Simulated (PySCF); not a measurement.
# GaH₅OSi: electronic excitations at several levels of theory

Aim: compute the electronic excitations of GaH₅OSi (`[SiH3][O][GaH2]`) at several levels, and see how far they spread and what each costs.

Computed with PySCF 2.14.0, with density-fitted response routines of our own, on a single molecule in the gas phase. Atoms count from 0, in the outputs and in this text.

## 1. The starting structure

8 atoms, charge 0, multiplicity 1; geometry from: GFN2-xTB. The atoms were then displaced at random by about 0.01 Å, so the start is not that level's minimum.

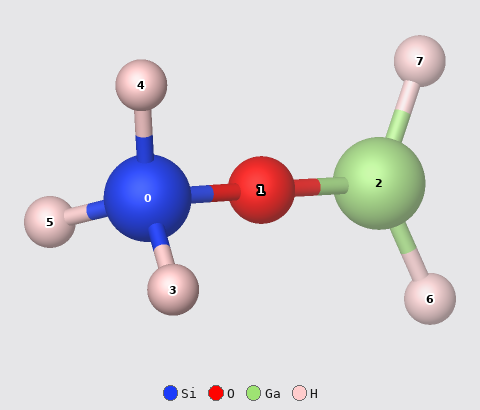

As it starts; silicon blue, oxygen red, gallium green, hydrogen pink, atoms numbered; sticks join atoms by distance.

## 2. Geometry optimisation at PBE0-D3(BJ)/def2-SVP

Job settings and geometry (Å):

```
{"job": {"xc": "PBE0", "basis": "def2-SVP", "d3": "d3bj", "grid": 1, "shake": 0.01, "kind": "geom"}, "charge": 0, "multiplicity": 1}
Si     1.430640    -0.423440     0.277930
O     -0.148770     0.044530    -0.012740
Ga    -1.801440     0.505820    -0.317890
H      2.073080    -0.588220    -1.038280
H      2.029550     0.684970     1.018270
H      1.344350    -1.635940     1.044000
H     -2.507360    -0.223720    -1.457780
H     -2.364920     1.616850     0.589520
```

On the command line:

```sh
$ OMP_NUM_THREADS=1 python probes_run.py task.json out
```

This one command runs all jobs of the session in turn.

What it wrote:

```text
step   0  E = -2291.75250243  max force = 0.037149
step   1  E = -2291.75742999  max force = 0.017380
step   2  E = -2291.75845634  max force = 0.003401
step   3  E = -2291.75851816  max force = 0.001248
step   4  E = -2291.75854820  max force = 0.001680
step   5  E = -2291.75866743  max force = 0.003978
step   6  E = -2291.75885554  max force = 0.006047
step   7  E = -2291.75902738  max force = 0.005750
step   8  E = -2291.75920330  max force = 0.003575
step   9  E = -2291.75933931  max force = 0.002144
step  10  E = -2291.75937365  max force = 0.000853
step  11  E = -2291.75940210  max force = 0.000427
step  12  E = -2291.75940778  max force = 0.000301
optimisation converged
```

Wall time 32 s (1 thread of Arm Neoverse V2, shared host); peak memory 0.36 GiB.

The steps of the relaxation:

| step | energy from step 0 (eV) | largest force component (eV/Å) |
| --- | --- | --- |
| 0 | 0.0000 | 1.9103 |
| 1 | -0.1341 | 0.8937 |
| 2 | -0.1620 | 0.1749 |
| 3 | -0.1637 | 0.0642 |
| 4 | -0.1645 | 0.0864 |
| 5 | -0.1678 | 0.2046 |
| 6 | -0.1729 | 0.3109 |
| 7 | -0.1776 | 0.2957 |
| 8 | -0.1823 | 0.1838 |
| 9 | -0.1860 | 0.1102 |
| 10 | -0.1870 | 0.0439 |
| 11 | -0.1877 | 0.0220 |
| 12 | -0.1879 | 0.0155 |

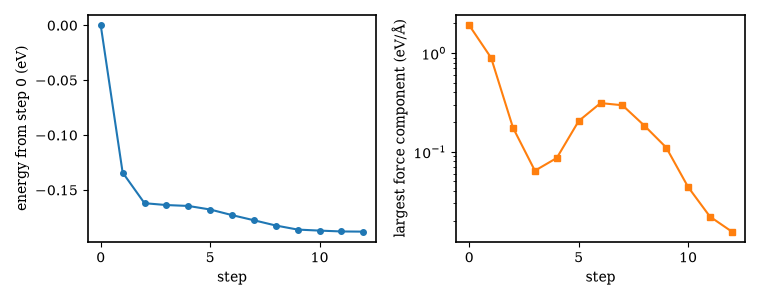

Energy and largest force along the relaxation.

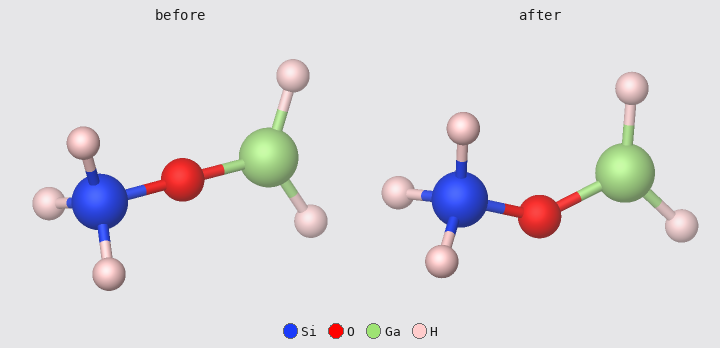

The geometry before (left) and after (right).

Close pairs (by a distance rule), those that changed most:

| bond | before (Å) | after (Å) | change (Å) |
| --- | --- | --- | --- |
| Si0–H5 | 1.437 | 1.496 | +0.059 |
| O1–Ga2 | 1.743 | 1.787 | +0.044 |
| Si0–H4 | 1.461 | 1.500 | +0.038 |
| Ga2–H6 | 1.526 | 1.558 | +0.031 |
| Ga2–H7 | 1.541 | 1.564 | +0.023 |
| Si0–H3 | 1.474 | 1.494 | +0.020 |
| Si0–O1 | 1.673 | 1.653 | -0.020 |

The final coordinates are the input of the step that follows.

```
                         at the end point                 value
  point group (found at 0.08 Å tolerance)                    C1
rotational constants (GHz, main isotopes)  36.209, 2.031, 1.967
                        dipole moment (D)                  1.33
```

## 3. Excited states and response: B3LYP/def2-SVPD

Job settings and geometry (Å):

```
{"job": {"kind": "uv", "xc": "B3LYP", "basis": "def2-SVPD", "ip": true}, "charge": 0, "multiplicity": 1}
Si     1.445705    -0.374086     0.324795
O     -0.002743    -0.400818    -0.470351
Ga    -1.580315     0.436857    -0.529703
H      2.565290    -0.487465    -0.658011
H      1.622419     0.899106     1.097444
H      1.535661    -1.518206     1.283983
H     -2.534002    -0.088932    -1.643497
H     -1.793092     1.571249     0.525473
```

With the program's defaults for keys left out, this is: TDDFT B3LYP/def2-SVPD, vertical, gas phase, core orbitals frozen in the response.

What it wrote:

```text
coarse grid: 31368 points
cycle   1  E = -2292.1389337000  dE = -4.452e-01  |g| = 9.831e-01  |ddm| = 3.361e+00
cycle   2  E = -2291.1563928904  dE =  9.825e-01  |g| = 2.314e+00  |ddm| = 4.028e+00
cycle   3  E = -2292.2892205303  dE = -1.133e+00  |g| = 2.786e-01  |ddm| = 3.063e+00
cycle   4  E = -2292.3022915518  dE = -1.307e-02  |g| = 1.237e-01  |ddm| = 4.451e-01
cycle   5  E = -2292.3039724789  dE = -1.681e-03  |g| = 1.713e-02  |ddm| = 1.398e-01
cycle   6  E = -2292.3040646256  dE = -9.215e-05  |g| = 3.138e-03  |ddm| = 3.221e-02
cycle   7  E = -2292.3040670844  dE = -2.459e-06  |g| = 3.732e-04  |ddm| = 4.787e-03
final grid: 63288 points
cycle   8  E = -2292.3040330831  dE = -5.131e-08  |g| = 2.494e-04  |ddm| = 2.541e-03
cycle   9  E = -2292.3040330904  dE = -7.252e-09  |g| = 2.398e-04  |ddm| = 9.241e-04
cycle  10  E = -2292.3040331024  dE = -1.206e-08  |g| = 5.732e-05  |ddm| = 4.251e-04
cycle  11  E = -2292.3040331028  dE = -3.884e-10  |g| = 1.224e-05  |ddm| = 6.306e-05
converged SCF energy = -2292.3040331028

Static polarisability (au): isotropic 60.792, principal 50.698 59.716 71.962

Singlet excitations
state   eV       nm        f      main configurations
  1   5.2105    238.0   0.00055   H->L 0.97
  2   5.8841    210.7   0.06778   H-1->L 0.97
  3   6.1511    201.6   0.00290   H-2->L 0.96
  4   6.7114    184.7   0.01528   H->L+1 0.93
  5   6.8706    180.5   0.00412   H-1->L+1 0.97
  6   7.4368    166.7   0.10499   H->L+2 0.93
  7   7.5923    163.3   0.01084   H-4->L 0.78, H-1->L+2 0.15
  8   7.6336    162.4   0.01012   H-2->L+1 0.79, H->L+3 0.09
  9   7.6651    161.8   0.01171   H-1->L+2 0.73, H-4->L 0.13
 10   7.7622    159.7   0.02621   H-3->L 0.86

Triplet excitations (Tamm-Dancoff, eV): 4.9392 5.3678 5.8705 6.1956
Vertical ionisation energy (delta-SCF) = 10.2585 eV
Vertical electron affinity (delta-SCF) = -0.1748 eV
```

Wall time 59 s (1 thread of Arm Neoverse V2, shared host); peak memory 0.55 GiB.

The orbitals next to the gap, with their largest atomic shares:

```
orbital      eV                        atoms
 HOMO−3  -10.30   O1 46 %, Si0 25 %, H5 14 %
 HOMO−2   -8.93  Ga2 24 %, H6 20 %, Si0 17 %
 HOMO−1   -8.35   O1 41 %, Si0 24 %, H5 20 %
   HOMO   -8.09  O1 39 %, Ga2 15 %, Si0 12 %
   LUMO   -1.76   Ga2 63 %, O1 15 %, H7 11 %
 LUMO+1   -0.38  Ga2 33 %, Si0 18 %, O1 14 %
 LUMO+2    0.12   Ga2 51 %, H6 14 %, H7 14 %
```

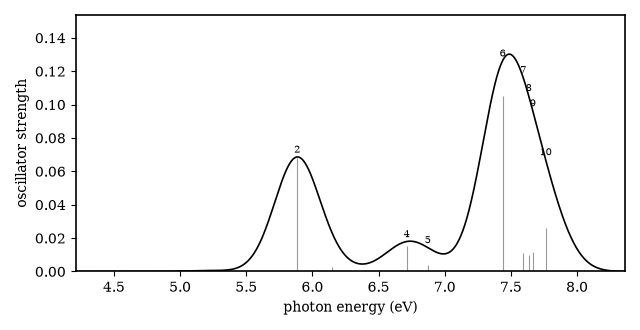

Absorption spectrum from the 10 singlet states computed; above the last one it falls off for lack of states. Lines are broadened to a width of 0.40 eV (Gaussian).

Further results of this job:

| property | computed |
| --- | --- |
| dipole moment (D) | 1.38 |
| polarisability (Å³) | 9.01 |
| HOMO–LUMO gap (eV) | 6.33 |
| −ε(HOMO) (eV) | 8.09 |

## 4. TDDFT and polarisability: PBE0/def2-SVPD

The job, as its differences from that of step 3:

```diff
@@ -1,2 +1,2 @@
-{"job": {"kind": "uv", "xc": "B3LYP", "basis": "def2-SVPD", "ip": true}, "charge": 0, "multiplicity": 1}
+{"job": {"kind": "uv", "xc": "PBE0", "basis": "def2-SVPD", "ip": true}, "charge": 0, "multiplicity": 1}
 Si     1.445705    -0.374086     0.324795
```

Level: TDDFT PBE0/def2-SVPD, vertical, gas phase, core orbitals frozen in the response.

What it wrote:

```text
coarse grid: 31368 points
cycle   1  E = -2291.6248665939  dE = -4.841e-01  |g| = 8.928e-01  |ddm| = 3.318e+00
cycle   2  E = -2291.0256536108  dE =  5.992e-01  |g| = 1.895e+00  |ddm| = 3.223e+00
cycle   3  E = -2291.7565126935  dE = -7.309e-01  |g| = 2.031e-01  |ddm| = 2.299e+00
cycle   4  E = -2291.7631791911  dE = -6.666e-03  |g| = 8.815e-02  |ddm| = 3.166e-01
cycle   5  E = -2291.7640277204  dE = -8.485e-04  |g| = 1.008e-02  |ddm| = 9.735e-02
cycle   6  E = -2291.7640602282  dE = -3.251e-05  |g| = 1.638e-03  |ddm| = 1.846e-02
cycle   7  E = -2291.7640609525  dE = -7.242e-07  |g| = 2.638e-04  |ddm| = 2.763e-03
final grid: 63288 points
cycle   8  E = -2291.7640332791  dE = -1.253e-08  |g| = 3.639e-04  |ddm| = 2.257e-03
cycle   9  E = -2291.7640332202  dE =  5.897e-08  |g| = 6.708e-04  |ddm| = 1.031e-03
cycle  10  E = -2291.7640333084  dE = -8.826e-08  |g| = 4.703e-05  |ddm| = 6.506e-04
cycle  11  E = -2291.7640333089  dE = -4.770e-10  |g| = 1.498e-05  |ddm| = 8.873e-05
converged SCF energy = -2291.7640333089

Static polarisability (au): isotropic 60.133, principal 50.489 58.870 71.041

Singlet excitations
state   eV       nm        f      main configurations
  1   5.3994    229.6   0.00054   H->L 0.95
  2   6.1251    202.4   0.06801   H-1->L 0.97
  3   6.3470    195.3   0.00399   H-2->L 0.93
  4   6.8562    180.8   0.01201   H->L+1 0.94
  5   7.0057    177.0   0.00317   H-1->L+1 0.97
  6   7.6970    161.1   0.13233   H->L+2 0.95
  7   7.7733    159.5   0.00360   H-2->L+1 0.83
  8   7.8454    158.0   0.02210   H-4->L 0.70, H-3->L 0.11, H-1->L+2 0.11
  9   7.9580    155.8   0.02225   H-1->L+2 0.75, H-4->L 0.09
 10   8.0452    154.1   0.02121   H-5->L 0.88

Triplet excitations (Tamm-Dancoff, eV): 5.0595 5.5950 6.0511 6.3375
Vertical ionisation energy (delta-SCF) = 10.2740 eV
Vertical electron affinity (delta-SCF) = -0.1656 eV
```

It took 59 s on 1 thread of Arm Neoverse V2, shared host; peak memory 0.56 GiB.

In short: HOMO -8.30 eV, LUMO -1.47 eV; lowest singlet 5.40 eV.

## 5. TDDFT and polarisability: BHandHLYP/def2-SVPD

The job, as its differences from that of step 4:

```diff
@@ -1,2 +1,2 @@
-{"job": {"kind": "uv", "xc": "PBE0", "basis": "def2-SVPD", "ip": true}, "charge": 0, "multiplicity": 1}
+{"job": {"kind": "uv", "xc": "BHandHLYP", "basis": "def2-SVPD", "ip": true}, "charge": 0, "multiplicity": 1}
 Si     1.445705    -0.374086     0.324795
```

Method: TDDFT BHandHLYP/def2-SVPD, vertical, gas phase, core orbitals frozen in the response.

What it wrote:

```text
coarse grid: 31368 points
cycle   1  E = -2292.0477607544  dE = -5.649e-01  |g| = 7.919e-01  |ddm| = 3.203e+00
cycle   2  E = -2291.8886917522  dE =  1.591e-01  |g| = 1.200e+00  |ddm| = 2.352e+00
cycle   3  E = -2292.1638591809  dE = -2.752e-01  |g| = 8.367e-02  |ddm| = 1.402e+00
cycle   4  E = -2292.1649498947  dE = -1.091e-03  |g| = 4.643e-02  |ddm| = 1.648e-01
cycle   5  E = -2292.1651836081  dE = -2.337e-04  |g| = 3.433e-03  |ddm| = 4.980e-02
cycle   6  E = -2292.1651874030  dE = -3.795e-06  |g| = 7.537e-04  |ddm| = 8.236e-03
final grid: 63288 points
cycle   7  E = -2292.1651636453  dE = -1.441e-07  |g| = 5.705e-04  |ddm| = 2.373e-03
cycle   8  E = -2292.1651636456  dE = -3.533e-10  |g| = 6.465e-04  |ddm| = 1.533e-03
cycle   9  E = -2292.1651637029  dE = -5.728e-08  |g| = 7.261e-05  |ddm| = 7.510e-04
cycle  10  E = -2292.1651637040  dE = -1.129e-09  |g| = 2.704e-05  |ddm| = 9.885e-05
cycle  11  E = -2292.1651637042  dE = -1.719e-10  |g| = 7.843e-06  |ddm| = 4.127e-05
converged SCF energy = -2292.1651637042

Static polarisability (au): isotropic 57.380, principal 48.900 56.871 66.368

Singlet excitations
state   eV       nm        f      main configurations
  1   5.8549    211.8   0.00038   H->L 0.86, H-2->L 0.12
  2   6.9350    178.8   0.05715   H-1->L 0.81, H-2->L 0.10
  3   7.0087    176.9   0.01837   H-2->L 0.68, H-1->L 0.10, H->L 0.09
  4   7.4581    166.2   0.01247   H->L+1 0.73, H->L+2 0.13
  5   7.5761    163.7   0.00171   H-1->L+1 0.78, H-1->L+2 0.11
  6   8.2618    150.1   0.07152   H->L+2 0.35, H-2->L+1 0.31, H-2->L+2 0.16
  7   8.3785    148.0   0.14521   H->L+2 0.38, H-2->L+1 0.28, H->L+1 0.13
  8   8.4473    146.8   0.04936   H-3->L 0.72, H-5->L 0.17
  9   8.7088    142.4   0.06588   H-1->L+2 0.45, H-1->L+4 0.20, H-1->L+3 0.12
 10   8.7880    141.1   0.03169   H->L+4 0.56, H->L+3 0.12

Triplet excitations (Tamm-Dancoff, eV): 5.4299 6.3543 6.7159 6.7734
Vertical ionisation energy (delta-SCF) = 10.5420 eV
```

Run time: 46 s. Hardware: 1 thread of Arm Neoverse V2, shared host; peak memory 0.55 GiB.

In short: HOMO -9.62 eV, LUMO -0.74 eV; lowest singlet 5.85 eV.

## 6. Ultraviolet spectrum: CAM-B3LYP/def2-SVPD

The job, as its differences from that of step 5:

```diff
@@ -1,2 +1,2 @@
-{"job": {"kind": "uv", "xc": "BHandHLYP", "basis": "def2-SVPD", "ip": true}, "charge": 0, "multiplicity": 1}
+{"job": {"kind": "uv", "xc": "CAM-B3LYP", "basis": "def2-SVPD", "ip": true}, "charge": 0, "multiplicity": 1}
 Si     1.445705    -0.374086     0.324795
```

Method: TDDFT CAM-B3LYP/def2-SVPD, vertical, gas phase, core orbitals frozen in the response.

What it wrote:

```text
coarse grid: 31368 points
cycle   1  E = -2292.1804160544  dE = -5.306e-01  |g| = 9.143e-01  |ddm| = 3.259e+00
cycle   2  E = -2291.9019122129  dE =  2.785e-01  |g| = 1.519e+00  |ddm| = 2.974e+00
cycle   3  E = -2292.3240295404  dE = -4.221e-01  |g| = 1.276e-01  |ddm| = 1.863e+00
cycle   4  E = -2292.3263578686  dE = -2.328e-03  |g| = 6.306e-02  |ddm| = 2.176e-01
cycle   5  E = -2292.3268065223  dE = -4.487e-04  |g| = 5.362e-03  |ddm| = 6.610e-02
cycle   6  E = -2292.3268160578  dE = -9.536e-06  |g| = 1.083e-03  |ddm| = 1.258e-02
final grid: 63288 points
cycle   7  E = -2292.3267780093  dE = -3.767e-07  |g| = 8.306e-04  |ddm| = 3.275e-03
cycle   8  E = -2292.3267780256  dE = -1.629e-08  |g| = 9.253e-04  |ddm| = 2.259e-03
cycle   9  E = -2292.3267781255  dE = -9.996e-08  |g| = 9.558e-05  |ddm| = 9.694e-04
cycle  10  E = -2292.3267781275  dE = -2.002e-09  |g| = 3.998e-05  |ddm| = 1.677e-04
cycle  11  E = -2292.3267781279  dE = -4.038e-10  |g| = 2.220e-05  |ddm| = 6.795e-05
converged SCF energy = -2292.3267781279

Static polarisability (au): isotropic 59.600, principal 50.250 58.826 69.724

Singlet excitations
state   eV       nm        f      main configurations
  1   5.5069    225.1   0.00039   H->L 0.86, H-2->L 0.12
  2   6.5852    188.3   0.06763   H-1->L 0.82
  3   6.6749    185.7   0.01547   H-2->L 0.70, H->L 0.09
  4   7.0814    175.1   0.01451   H->L+1 0.77, H->L+2 0.10
  5   7.2313    171.5   0.00271   H-1->L+1 0.81, H-1->L+2 0.10
  6   7.9335    156.3   0.12200   H->L+2 0.55, H-2->L+1 0.16, H-2->L+2 0.13
  7   8.0569    153.9   0.07254   H-2->L+1 0.40, H->L+2 0.20, H->L+3 0.13
  8   8.1112    152.9   0.04027   H-3->L 0.56, H-5->L 0.30
  9   8.3437    148.6   0.04931   H-1->L+2 0.48, H-1->L+3 0.14, H-1->L+4 0.14
 10   8.4358    147.0   0.03225   H->L+4 0.46, H->L+3 0.24

Triplet excitations (Tamm-Dancoff, eV): 5.1341 5.9631 6.3731 6.5040
Vertical ionisation energy (delta-SCF) = 10.5613 eV
Vertical electron affinity (delta-SCF) = -0.2123 eV
```

It took 56 s on 1 thread of Arm Neoverse V2, shared host; peak memory 0.58 GiB.

Key values: HOMO -9.69 eV, LUMO -0.59 eV; lowest singlet 5.51 eV.

## 7. TDDFT and polarisability: wB97X-D/def2-SVPD

The job, as its differences from that of step 6:

```diff
@@ -1,2 +1,2 @@
-{"job": {"kind": "uv", "xc": "CAM-B3LYP", "basis": "def2-SVPD", "ip": true}, "charge": 0, "multiplicity": 1}
+{"job": {"kind": "uv", "xc": "wB97X-D", "basis": "def2-SVPD", "ip": true}, "charge": 0, "multiplicity": 1}
 Si     1.445705    -0.374086     0.324795
```

With the program's defaults for keys left out, this is: TDDFT wB97X-D/def2-SVPD, vertical, gas phase, core orbitals frozen in the response.

What it wrote:

```text
coarse grid: 31368 points
cycle   1  E = -2292.1165987400  dE = -5.605e-01  |g| = 8.892e-01  |ddm| = 3.214e+00
cycle   2  E = -2291.9422080760  dE =  1.744e-01  |g| = 1.326e+00  |ddm| = 2.522e+00
cycle   3  E = -2292.2600366985  dE = -3.178e-01  |g| = 8.318e-02  |ddm| = 1.486e+00
cycle   4  E = -2292.2610619105  dE = -1.025e-03  |g| = 5.483e-02  |ddm| = 1.838e-01
cycle   5  E = -2292.2614236937  dE = -3.618e-04  |g| = 4.728e-03  |ddm| = 5.722e-02
cycle   6  E = -2292.2614330313  dE = -9.338e-06  |g| = 1.154e-03  |ddm| = 1.699e-02
final grid: 63288 points
cycle   7  E = -2292.2616426822  dE = -1.126e-06  |g| = 7.298e-04  |ddm| = 7.157e-03
cycle   8  E = -2292.2616427439  dE = -6.170e-08  |g| = 7.408e-04  |ddm| = 2.114e-03
cycle   9  E = -2292.2616428162  dE = -7.225e-08  |g| = 1.184e-04  |ddm| = 8.928e-04
cycle  10  E = -2292.2616428202  dE = -3.968e-09  |g| = 5.260e-05  |ddm| = 2.559e-04
cycle  11  E = -2292.2616428210  dE = -8.454e-10  |g| = 2.564e-05  |ddm| = 1.379e-04
converged SCF energy = -2292.2616428210

Static polarisability (au): isotropic 59.639, principal 50.444 58.644 69.829

Singlet excitations
state   eV       nm        f      main configurations
  1   5.5608    223.0   0.00042   H->L 0.85, H-2->L 0.13
  2   6.6547    186.3   0.06937   H-1->L 0.81
  3   6.7464    183.8   0.01623   H-2->L 0.67, H->L 0.10
  4   7.1639    173.1   0.01554   H->L+1 0.60, H->L+2 0.26
  5   7.2976    169.9   0.00319   H-1->L+1 0.64, H-1->L+2 0.25
  6   8.0108    154.8   0.12217   H->L+2 0.41, H-2->L+2 0.25, H->L+1 0.09
  7   8.1420    152.3   0.07834   H-2->L+1 0.24, H-3->L 0.17, H->L+3 0.13
  8   8.1617    151.9   0.06257   H-3->L 0.38, H-5->L 0.26, H-2->L+1 0.10
  9   8.4755    146.3   0.03155   H-1->L+2 0.26, H-1->L+3 0.15, H-1->L+1 0.10
 10   8.5448    145.1   0.05422   H->L+3 0.28, H->L+4 0.23, H-1->L+2 0.10

Triplet excitations (Tamm-Dancoff, eV): 5.2809 6.1176 6.5104 6.6874
Vertical ionisation energy (delta-SCF) = 10.5164 eV
```

Wall time 46 s (1 thread of Arm Neoverse V2, shared host); peak memory 0.56 GiB.

Key values: HOMO -10.19 eV, LUMO 0.21 eV; lowest singlet 5.56 eV.

## 8. Excited states and response: LC-wPBE/def2-SVPD

The job, as its differences from that of step 7:

```diff
@@ -1,2 +1,2 @@
-{"job": {"kind": "uv", "xc": "wB97X-D", "basis": "def2-SVPD", "ip": true}, "charge": 0, "multiplicity": 1}
+{"job": {"kind": "uv", "xc": "LC-wPBE", "basis": "def2-SVPD", "ip": true}, "charge": 0, "multiplicity": 1}
 Si     1.445705    -0.374086     0.324795
```

Level: TDDFT LC-wPBE/def2-SVPD, vertical, gas phase, core orbitals frozen in the response.

What it wrote:

```text
coarse grid: 31368 points
cycle   1  E = -2291.7003226247  dE = -6.047e-01  |g| = 9.035e-01  |ddm| = 3.248e+00
cycle   2  E = -2291.6086778289  dE =  9.164e-02  |g| = 1.185e+00  |ddm| = 2.424e+00
cycle   3  E = -2291.8442396883  dE = -2.356e-01  |g| = 7.242e-02  |ddm| = 1.305e+00
cycle   4  E = -2291.8451718724  dE = -9.322e-04  |g| = 5.234e-02  |ddm| = 1.649e-01
cycle   5  E = -2291.8455335627  dE = -3.617e-04  |g| = 4.912e-03  |ddm| = 6.079e-02
cycle   6  E = -2291.8455443633  dE = -1.080e-05  |g| = 1.124e-03  |ddm| = 1.929e-02
cycle   7  E = -2291.8455449689  dE = -6.056e-07  |g| = 2.348e-04  |ddm| = 4.705e-03
final grid: 63288 points
cycle   8  E = -2291.8455104884  dE = -1.102e-08  |g| = 3.119e-04  |ddm| = 1.317e-03
cycle   9  E = -2291.8455104843  dE =  4.020e-09  |g| = 3.847e-04  |ddm| = 6.932e-04
cycle  10  E = -2291.8455105070  dE = -2.271e-08  |g| = 1.990e-05  |ddm| = 3.787e-04
cycle  11  E = -2291.8455105074  dE = -3.556e-10  |g| = 1.565e-05  |ddm| = 8.949e-05
converged SCF energy = -2291.8455105074

Static polarisability (au): isotropic 58.084, principal 49.456 57.108 67.689

Singlet excitations
state   eV       nm        f      main configurations
  1   5.8745    211.1   0.00027   H->L 0.76, H-2->L 0.21
  2   7.2609    170.8   0.04107   H-1->L 0.40, H-2->L 0.30, H-3->L 0.08
  3   7.3072    169.7   0.04771   H-1->L 0.33, H-2->L 0.28, H->L 0.08
  4   7.5099    165.1   0.02368   H->L+2 0.57, H->L+1 0.14, H-1->L 0.09
  5   7.6289    162.5   0.00271   H-1->L+2 0.61, H-1->L+1 0.17, H-1->L+6 0.08
  6   8.3869    147.8   0.05616   H-2->L+2 0.49, H->L+1 0.13, H->L+2 0.13
  7   8.5804    144.5   0.08796   H-3->L 0.48, H-5->L 0.23, H->L+1 0.09
  8   8.5941    144.3   0.18223   H->L+1 0.31, H->L+3 0.17, H-3->L 0.12
  9   8.8849    139.5   0.01462   H->L+4 0.22, H->L+5 0.09
 10   8.9747    138.1   0.08036   H-1->L+3 0.29, H-1->L+4 0.20, H-1->L+1 0.20

Triplet excitations (Tamm-Dancoff, eV): 5.3764 6.5907 6.8585 6.8830
Vertical ionisation energy (delta-SCF) = 10.8486 eV
```

Wall time 63 s (1 thread of Arm Neoverse V2, shared host); peak memory 0.53 GiB.

This run: HOMO -11.02 eV, LUMO 0.63 eV; lowest singlet 5.87 eV.

(Part 1 of 2 ends here.)
